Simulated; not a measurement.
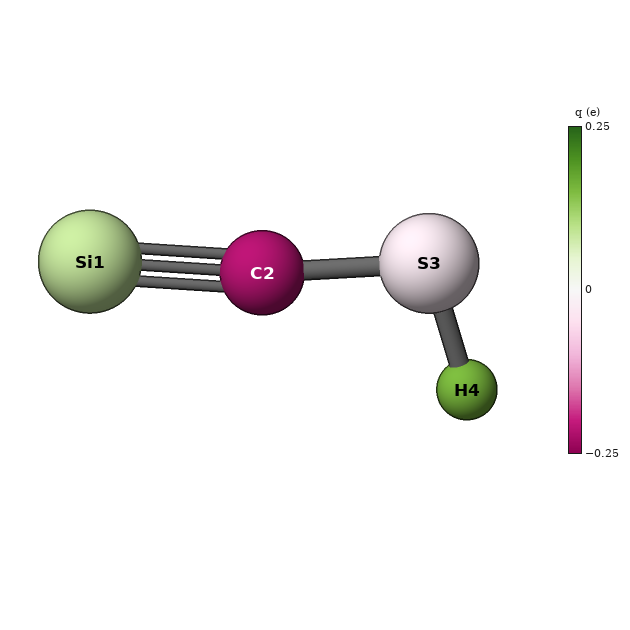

Atoms are coloured by their Mulliken charges. The species is neutral and a spin doublet. The computed structure is the end point of a PBE0-D4/def2-TZVP optimisation. No frequency run is at hand to confirm it as a minimum. Properties computed with UKS PBE0-D4/def2-TZVP.

Give the Mulliken charges atom by atom.

| atom | value (e) |
| --- | --- |
| Si1 | 0.08 |
| C2 | −0.21 |
| S3 | −0.03 |
| H4 | 0.15 |

Mulliken values depend strongly on the basis set and can even reverse the polarity of a bond.

Run time: a run of the PBE0-D4/def2-TZVP relaxation behind this (4 atoms in its input) took 37 s of wall time on 2 threads of Intel Xeon Platinum 8175M. The host was shared with other jobs. The program was a development build.
